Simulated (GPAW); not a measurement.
# Polarising 1T-SnI2 monolayer with a field along the normal

The dipole of the cell at several fields, atoms fixed. What does the strongest field give, and what length does the slope stand for?

**Method.** GPAW 26.7.0, plane waves (400 eV), PAW setups, PBE, 9×9 mesh, a dipole layer in the vacuum; geometry relaxed without an applied field with GPAW. The cell's area is 18.03 Å², and e/ε0 = 180.95 V Å.

The runs, one held back:

```tsv
field (V/Å)	dipole (e Å)
−0.2	−0.1128
−0.1	−0.0564
−0.05	−0.0282
0.05	0.0282
0.1	0.0564
0.2	0.1129
0.3	?
```

To predict: What is the dipole at 0.3 V/Å?

A: A line through the 6 points has the slope α = 0.564 e Å per V/Å and the intercept p₀ = 0.0000 e Å (r.m.s. residual 2.7e−05). At 0.3 V/Å it gives p = 0.0000 + 0.564 × 0.3 = 0.1693 e Å; the run gives 0.1693 e Å, so the response stays linear to 0.0 % of the induced part. Dividing by ε0 and the area: α/(ε0 A) = 0.564 × 180.95 / 18.03 = 5.66 Å, against 3.71 Å between the outer nuclei. For a gapped layer this length is t(1 − 1/ε), so it fixes ε only once a thickness t is chosen.

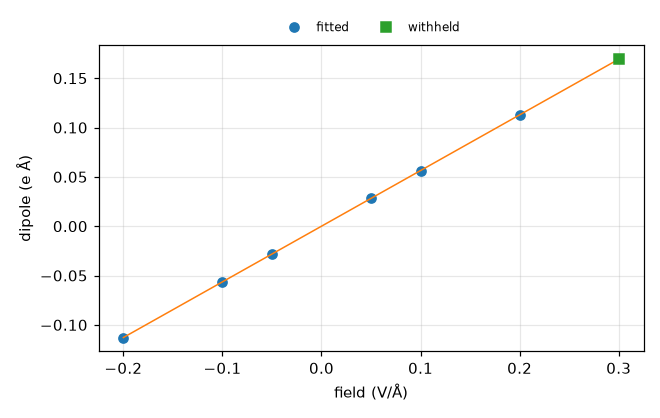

The line and the withheld run.

Caveats: This is the electronic response alone; ions that move would add to it in polar layers. No run was spin-polarised, so magnetic states weren't tested. Spin-orbit coupling is left out, which matters for the heavier atoms here.

Measured cost of this study's runs, whether or not they are used above (GPAW, PBE, SnI2, 3 atoms, k-mesh 9×9), all on 1 thread of AMD EPYC 7R13 (Zen 3), shared host:

| run | cutoff | runs | wall time |
| --- | --- | --- | --- |
| relaxation | 600 eV | 1 | 10 min |
| whole script | 400 eV | 8 | 28 s to 1.9 min each |

[Logs are printed without paths, hosts, clocks, repeated set-up lines and the standing remarks that a program may print on its own settings, such as how far it seeks lower states.]
